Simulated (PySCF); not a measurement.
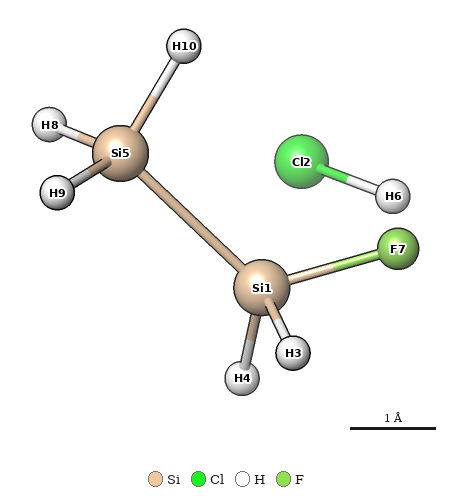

Fig. 1: The structure as given in the input (ball-and-stick view, seen at a tilt; atoms are numbered from 1 in the order of the input). Bond lengths as drawn: Cl–H 1.56 Å, F–Si 1.67 Å, H–Si 1.44 to 1.53 Å and Si–Si 2.34 Å.

**Geometry relaxation of Si$_{2}$H$_{6}$ClF**

- system: Si$_{2}$H$_{6}$ClF
- method: RKS PBE0-D4/def2-TZVP, density fitting (PySCF 2.14.0)

The geometry is a transition state displaced along its imaginary mode. The reaction was set up to form Si1–F7 and Cl2–H6 and to break Si1–Cl2 and H6–F7 (atoms counted from 1 in the order of the input); sticks are drawn by distance alone.

**Input file**
```python
import json, numpy as np
from pyscf import gto, scf, dft, mp, cc
EV, BOHR = 27.211386245988, 0.529177210903
mol = gto.M(atom="""
Si -0.777836 -0.079353 -0.531490
Cl 0.608884 2.260629 -0.451300
H -1.389577 -1.275234 -1.176757
H -1.941613 0.905427 -0.365976
Si 0.519900 -0.695400 1.319405
H 0.463317 1.339140 -1.701138
F -0.051762 0.146521 -2.016675
H 0.634203 0.321719 2.334702
H 0.022461 -2.053361 1.812226
H 1.912023 -0.870087 0.777002
""", basis="def2-tzvp", charge=0, spin=0, max_memory=8670, verbose=0)
def mean_field(mol, dm=None):
    mf = dft.RKS(mol, xc="pbe0").density_fit()
    mf.conv_tol = 1e-9; mf.grids.level = 4
    mf.kernel(dm0=dm)
    if not mf.converged: mf = mf.newton().run(mf.mo_coeff, mf.mo_occ)
    assert mf.converged
    return mf
def d4(mol):
    from pyscf.dispersion.dftd4 import DFTD4Dispersion
    real = gto.M(atom=[(mol.atom_pure_symbol(i), mol.atom_coord(i)) for i in range(10)], unit='B', charge=mol.charge, spin=None, basis='def2-svp', verbose=0)
    r = DFTD4Dispersion(real, xc="pbe0", atm=True).get_dispersion(grad=True); return r["energy"], r["gradient"]
def energy_and_gradient(mol, dm=None):
    mf = mean_field(mol, dm); e, g = d4(mol)
    return mf, (mf.e_tot + e) * EV, (mf.nuc_grad_method().kernel()[:10] + g) * EV / BOHR
out = {}
# rational-function steps on a BFGS-updated Hessian; the first Hessian (eV/A^2) comes from GFN2-xTB
H = np.load("h0.npy"); x = mol.atom_coords(unit="A").ravel(); dm = old = None; trust = 0.2; steps = []
for it in range(90):
    mol.set_geom_(x.reshape(-1, 3), unit="A"); mf, e, g = energy_and_gradient(mol, dm); g = g.ravel(); dm = mf.make_rdm1()
    print(f"relax step {it + 1}: E = {e:.6f} eV, largest force component {abs(g).max():.4f} eV/A", flush=True); steps.append([e, x.reshape(-1, 3).tolist(), (-g).reshape(-1, 3).tolist()])
    if abs(g).max() < 0.008: out['converged'] = True; break
    if old is not None:
        s, z = x - old[0], g - old[1]
        if s @ z > 1e-8: H = H + np.outer(z, z) / (s @ z) - np.outer(H @ s, H @ s) / (s @ H @ s)
        trust = max(0.03, trust / 2) if e > old[2] + 1e-4 else min(0.35, trust * 1.3)
    w, V = np.linalg.eigh(H); w = np.maximum(abs(w), 0.08); f = V.T @ g; M = np.diag(np.append(w, 0.0)); M[-1, :-1] = M[:-1, -1] = f
    dx = V @ (-f / (w - np.linalg.eigvalsh(M)[0])); big = np.linalg.norm(dx.reshape(-1, 3), axis=1).max(); dx *= min(1, trust / big)
    old = (x, g, e); x = x + dx
out.update(energy=e, forces=steps[-1][2], positions=steps[-1][1], steps=steps)
out['s2'] = mf.spin_square()[0]; out['nelec'] = mol.nelec
print(f"Total energy {out['energy']:.6f} eV, <S^2> {out['s2']:.4f}")
json.dump(out, open("out.json", "w"), default=float)
```

Machine: 4 threads of Intel Xeon @ 2.50GHz, 180 GiB of memory available, shared host.

Command:
```bash
OMP_NUM_THREADS=4 python run.py
```

**Log**
```
relax step 1: E = -31081.562520 eV, largest force component 1.8869 eV/A
relax step 2: E = -31082.173023 eV, largest force component 1.3158 eV/A
relax step 3: E = -31082.596052 eV, largest force component 1.3354 eV/A
relax step 4: E = -31082.636237 eV, largest force component 1.2889 eV/A
relax step 5: E = -31082.639233 eV, largest force component 2.2085 eV/A
relax step 6: E = -31082.679451 eV, largest force component 1.2352 eV/A
relax step 7: E = -31082.700052 eV, largest force component 1.1598 eV/A
relax step 8: E = -31082.744171 eV, largest force component 1.0002 eV/A
relax step 9: E = -31082.776726 eV, largest force component 0.5119 eV/A
relax step 10: E = -31082.790883 eV, largest force component 0.3442 eV/A
relax step 11: E = -31082.796576 eV, largest force component 0.1408 eV/A
relax step 12: E = -31082.799148 eV, largest force component 0.0986 eV/A
relax step 13: E = -31082.801341 eV, largest force component 0.0554 eV/A
relax step 14: E = -31082.804848 eV, largest force component 0.1166 eV/A
relax step 15: E = -31082.806779 eV, largest force component 0.0576 eV/A
relax step 16: E = -31082.808328 eV, largest force component 0.0769 eV/A
relax step 17: E = -31082.810622 eV, largest force component 0.0622 eV/A
relax step 18: E = -31082.813085 eV, largest force component 0.0701 eV/A
relax step 19: E = -31082.815667 eV, largest force component 0.0689 eV/A
relax step 20: E = -31082.814987 eV, largest force component 0.1433 eV/A
relax step 21: E = -31082.818192 eV, largest force component 0.1085 eV/A
relax step 22: E = -31082.818279 eV, largest force component 0.1605 eV/A
relax step 23: E = -31082.819928 eV, largest force component 0.2103 eV/A
relax step 24: E = -31082.821078 eV, largest force component 0.1544 eV/A
relax step 25: E = -31082.822946 eV, largest force component 0.0568 eV/A
relax step 26: E = -31082.823683 eV, largest force component 0.0620 eV/A
relax step 27: E = -31082.824408 eV, largest force component 0.0691 eV/A
relax step 28: E = -31082.824944 eV, largest force component 0.0511 eV/A
relax step 29: E = -31082.825671 eV, largest force component 0.0464 eV/A
relax step 30: E = -31082.825991 eV, largest force component 0.0401 eV/A
relax step 31: E = -31082.826420 eV, largest force component 0.0365 eV/A
relax step 32: E = -31082.827032 eV, largest force component 0.0304 eV/A
relax step 33: E = -31082.827760 eV, largest force component 0.0461 eV/A
relax step 34: E = -31082.828699 eV, largest force component 0.0403 eV/A
relax step 35: E = -31082.829742 eV, largest force component 0.0420 eV/A
relax step 36: E = -31082.830506 eV, largest force component 0.0435 eV/A
relax step 37: E = -31082.830933 eV, largest force component 0.0835 eV/A
relax step 38: E = -31082.831760 eV, largest force component 0.0548 eV/A
relax step 39: E = -31082.832088 eV, largest force component 0.0561 eV/A
relax step 40: E = -31082.832549 eV, largest force component 0.0231 eV/A
relax step 41: E = -31082.832864 eV, largest force component 0.0318 eV/A
relax step 42: E = -31082.833063 eV, largest force component 0.0178 eV/A
relax step 43: E = -31082.833208 eV, largest force component 0.0097 eV/A
relax step 44: E = -31082.833297 eV, largest force component 0.0099 eV/A
relax step 45: E = -31082.833383 eV, largest force component 0.0111 eV/A
relax step 46: E = -31082.833468 eV, largest force component 0.0119 eV/A
relax step 47: E = -31082.833536 eV, largest force component 0.0085 eV/A
relax step 48: E = -31082.833593 eV, largest force component 0.0089 eV/A
relax step 49: E = -31082.833655 eV, largest force component 0.0051 eV/A
```

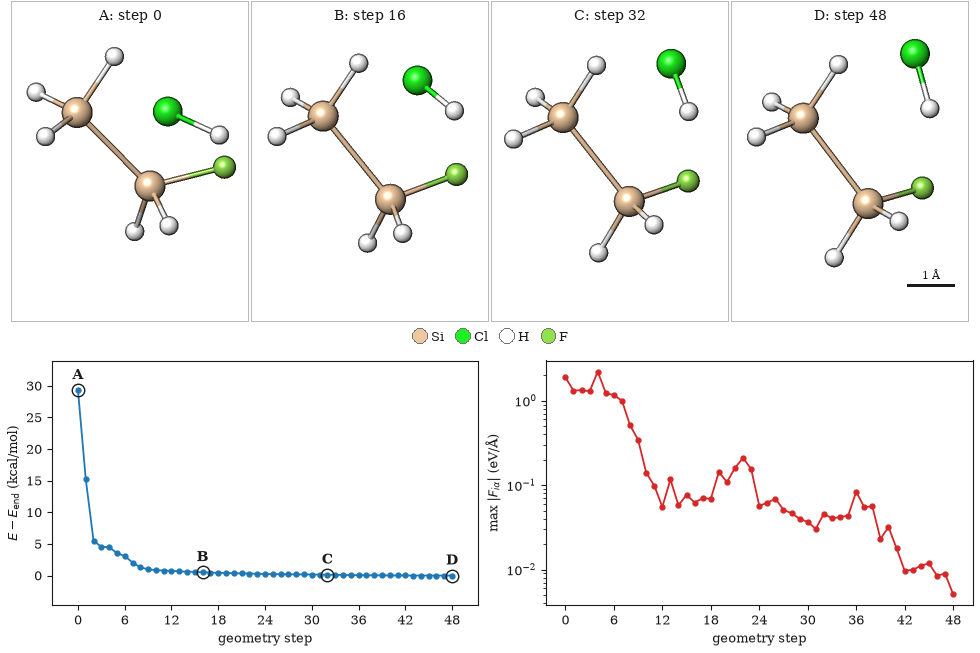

Fig. 2: Frames of the relaxation (ball-and-stick view, seen at a tilt) above the curves, on which the letters mark them (the first geometry is step 0 here and step 1 in the log).

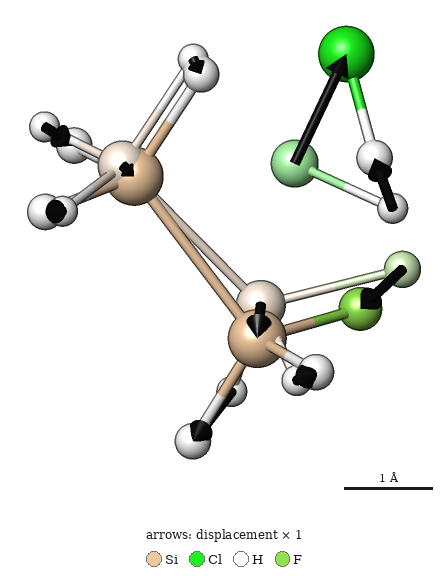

Fig. 3: Start (faint) and end (solid) with the displacements as black arrows, at true length (ball-and-stick view, seen at a tilt). The two geometries are laid on each other by the best rigid fit. Over 48 geometry steps the energy falls by 29.3 kcal/mol. Largest force component: 1.9 eV/Å at the start, 0.0051 eV/Å at the end. The largest move after the best rigid fit is that of Cl2, 1.38 Å. By element the largest moves are Cl 1.38 Å, H 1.17 Å, F 0.94 Å, Si 0.51 Å. Distances before and after: Cl2–H6 1.560 → 1.286 Å, Si1–H4 1.533 → 1.485 Å, Si1–F7 1.669 → 1.622 Å, Si5–H8 1.442 → 1.484 Å. Among the angles that change: H3–Si1–F7 84.4° → 106.6°, Si5–Si1–F7 119.9° → 110.6°, H4–Si1–Si5 120.3° → 111.9°. (Atoms are counted from 1 in the order of the input.)

```
Total energy -31082.833655 eV, <S^2> 0.0000
```

**Trajectory as extended XYZ (Å, eV, eV/Å), 10 of the 49 frames kept, from step=1 to step=49**
```
10
Properties=species:S:1:pos:R:3:forces:R:3 step=1 energy=-31081.56252
Si   -0.7778   -0.0794   -0.5315   -1.8869  -0.4787   0.1954
Cl    0.6089    2.2606   -0.4513    0.1325  -0.8925  -1.8403
H    -1.3896   -1.2752   -1.1768   -0.2897  -0.4044   0.6535
H    -1.9416    0.9054   -0.3660    0.7681  -0.5139  -0.0102
Si    0.5199   -0.6954    1.3194    0.3976  -1.0048  -0.8607
H     0.4633    1.3391   -1.7011    0.2521   1.2167   1.8162
F    -0.0518    0.1465   -2.0167    0.9442   0.9914  -0.5768
H     0.6342    0.3217    2.3347   -0.2210   0.5000   0.6495
H     0.0225   -2.0534    1.8122    0.1648   0.6801  -0.0799
H     1.9120   -0.8701    0.7770   -0.2619  -0.0935   0.0527
10
Properties=species:S:1:pos:R:3:forces:R:3 step=6 energy=-31082.67945
Si   -0.9880   -0.3376   -0.6214    1.2352   0.3188  -0.7345
Cl    0.9516    2.5590   -0.4078    0.0899   0.3042   0.2417
H    -1.7194   -1.5099   -1.0810   -0.1962  -0.4626  -0.2038
H    -1.9865    0.7102   -0.3300    0.0473   0.2521  -0.1563
Si    0.4780   -0.7431    1.1560    0.2438  -0.0351  -0.0109
H     0.7989    1.7334   -1.3730    0.0078  -0.1624  -0.2214
F     0.0336    0.0789   -1.8937   -1.1321  -0.2069   0.8766
H     0.4515    0.4008    2.0967   -0.0877  -0.0664   0.1485
H     0.0993   -2.0255    1.8131   -0.0082   0.0858   0.0883
H     1.8761   -0.8685    0.6396   -0.1982  -0.0293  -0.0295
10
Properties=species:S:1:pos:R:3:forces:R:3 step=12 energy=-31082.79915
Si   -0.9872   -0.3792   -0.6433   -0.0986   0.0452   0.0849
Cl    1.1090    2.6458   -0.4353    0.0320   0.0224   0.0168
H    -1.6691   -1.6285   -1.0668    0.0103  -0.0049  -0.0232
H    -2.0079    0.6662   -0.3591    0.0330  -0.0663  -0.0156
Si    0.4628   -0.7416    1.1699    0.0269  -0.0049   0.0047
H     0.8940    1.8337   -1.4071   -0.0069   0.0043  -0.0211
F    -0.1361    0.1362   -1.9219    0.0239  -0.0007  -0.0444
H     0.3920    0.3790    2.1419   -0.0002  -0.0241  -0.0089
H     0.0673   -2.0079    1.8475   -0.0054   0.0265   0.0010
H     1.8529   -0.8844    0.6612   -0.0144   0.0030   0.0065
10
Properties=species:S:1:pos:R:3:forces:R:3 step=17 energy=-31082.81062
Si   -0.9838   -0.4477   -0.6615   -0.0197   0.0622   0.0162
Cl    1.2801    2.7730   -0.4036    0.0016  -0.0220  -0.0364
H    -1.4754   -1.7494   -1.1780   -0.0020  -0.0250  -0.0052
H    -2.1456    0.4300   -0.3593    0.0218  -0.0376   0.0085
Si    0.4426   -0.7469    1.1798   -0.0334   0.0077   0.0400
H     0.9335    2.0251   -1.3889   -0.0132  -0.0072   0.0254
F    -0.1797    0.2509   -1.8815    0.0288   0.0376   0.0104
H     0.5077    0.4618    2.0435   -0.0035  -0.0469  -0.0521
H    -0.1004   -1.8855    1.9752    0.0165   0.0307  -0.0180
H     1.8008   -1.1017    0.6915    0.0033   0.0021   0.0099
10
Properties=species:S:1:pos:R:3:forces:R:3 step=22 energy=-31082.81828
Si   -0.9654   -0.4909   -0.6842   -0.0232  -0.0374   0.0001
Cl    1.3835    2.7876   -0.4640    0.0516   0.0591   0.0413
H    -1.2908   -1.8174   -1.2798    0.0342   0.0689   0.0317
H    -2.2324    0.2255   -0.3784    0.0369  -0.0184  -0.0073
Si    0.4198   -0.7012    1.2001   -0.1347   0.1179  -0.0570
H     0.9192    2.0023   -1.3650   -0.0466  -0.0549  -0.0407
F    -0.2098    0.3588   -1.8400   -0.0120  -0.0102   0.0044
H     0.5017    0.5672    1.9606   -0.0144   0.0360   0.0157
H    -0.1826   -1.7481    2.0583   -0.0501  -0.1002   0.0734
H     1.7723   -1.1262    0.7892    0.1605  -0.0626  -0.0605
10
Properties=species:S:1:pos:R:3:forces:R:3 step=28 energy=-31082.82494
Si   -0.9348   -0.5226   -0.7082    0.0024   0.0195   0.0103
Cl    1.6029    2.7928   -0.5600    0.0511   0.0472   0.0465
H    -1.1269   -1.8490   -1.3442   -0.0162  -0.0257  -0.0116
H    -2.2571    0.1093   -0.4680   -0.0028  -0.0155   0.0029
Si    0.3450   -0.6855    1.2461    0.0135  -0.0060  -0.0373
H     1.0139    1.9535   -1.3305   -0.0492  -0.0482  -0.0445
F    -0.1699    0.4008   -1.7986    0.0150   0.0161  -0.0206
H     0.4231    0.6175    1.9453   -0.0062   0.0424   0.0315
H    -0.3285   -1.6829    2.1183   -0.0207  -0.0249   0.0301
H     1.7107   -1.1685    0.9193    0.0139  -0.0046  -0.0083
10
Properties=species:S:1:pos:R:3:forces:R:3 step=33 energy=-31082.82776
Si   -0.9348   -0.5289   -0.7263    0.0002   0.0097  -0.0332
Cl    1.7351    2.7537   -0.6128   -0.0333  -0.0461  -0.0255
H    -1.0349   -1.8600   -1.3781    0.0134   0.0111  -0.0069
H    -2.3021    0.0044   -0.5009    0.0001   0.0068   0.0005
Si    0.3080   -0.6265    1.2548   -0.0041   0.0320   0.0175
H     0.9983    1.9625   -1.3118    0.0365   0.0371   0.0219
F    -0.2157    0.4609   -1.7927   -0.0243  -0.0228   0.0281
H     0.3192    0.6865    1.9455   -0.0047   0.0076  -0.0039
H    -0.3628   -1.6326    2.1204   -0.0112  -0.0270   0.0188
H     1.6971   -1.0679    0.9771    0.0256  -0.0077  -0.0147
10
Properties=species:S:1:pos:R:3:forces:R:3 step=38 energy=-31082.83176
Si   -0.9634   -0.5372   -0.7147    0.0292   0.0548  -0.0487
Cl    1.8838    2.5116   -0.5418   -0.0134  -0.0098  -0.0140
H    -0.9646   -1.8635   -1.3874   -0.0096   0.0346   0.0170
H    -2.3637   -0.0961   -0.4793    0.0258  -0.0311  -0.0025
Si    0.3013   -0.5639    1.2599    0.0061  -0.0004  -0.0162
H     1.0362    1.8891   -1.2826    0.0186   0.0070   0.0061
F    -0.3236    0.5163   -1.7737   -0.0310  -0.0519   0.0514
H     0.2051    0.7368    1.9687    0.0010  -0.0149  -0.0010
H    -0.2771   -1.6379    2.1142    0.0002   0.0022   0.0009
H     1.7203   -0.8875    0.9589   -0.0245   0.0082   0.0084
10
Properties=species:S:1:pos:R:3:forces:R:3 step=44 energy=-31082.83330
Si   -0.9452   -0.5322   -0.7072   -0.0014   0.0026  -0.0028
Cl    2.0119    2.4208   -0.5721   -0.0070  -0.0085  -0.0086
H    -0.8992   -1.8517   -1.3879    0.0023   0.0046   0.0018
H    -2.3624   -0.1441   -0.4888    0.0067  -0.0025  -0.0013
Si    0.2774   -0.5459    1.2919   -0.0046  -0.0045  -0.0009
H     1.1340    1.8346   -1.3066    0.0081   0.0084   0.0099
F    -0.3236    0.5457   -1.7477   -0.0039  -0.0048   0.0040
H     0.1503    0.7500    2.0037   -0.0002  -0.0009  -0.0015
H    -0.3135   -1.6279    2.1281    0.0016   0.0056  -0.0008
H     1.7055   -0.8543    1.0294    0.0010  -0.0005   0.0005
10
Properties=species:S:1:pos:R:3:forces:R:3 step=49 energy=-31082.83365
Si   -0.9239   -0.5321   -0.7166    0.0012  -0.0032  -0.0011
Cl    2.0772    2.3779   -0.5765    0.0001  -0.0028  -0.0022
H    -0.8352   -1.8428   -1.4097    0.0005   0.0025   0.0008
H    -2.3528   -0.1850   -0.5085   -0.0005   0.0010  -0.0004
Si    0.2766   -0.5321    1.2954    0.0051   0.0025   0.0002
H     1.1675    1.8276   -1.2993    0.0004   0.0029   0.0015
F    -0.3222    0.5733   -1.7396    0.0003   0.0005   0.0004
H     0.1528    0.7749    1.9880   -0.0002  -0.0038  -0.0021
H    -0.3342   -1.5964    2.1393   -0.0005  -0.0010   0.0007
H     1.7050   -0.8572    1.0545   -0.0047   0.0022   0.0019
```

**Results in brief**

```json
{"quantity": "outcome", "value": "converged"}
{"quantity": "total energy", "value": "−31082.8337 eV"}
{"quantity": "largest force (length of the vector) at the end", "value": "0.006 eV/Å"}
{"quantity": "wall time", "value": "16 min (CPU time 55 min)"}
{"quantity": "peak memory", "value": "1.7 GiB"}
```
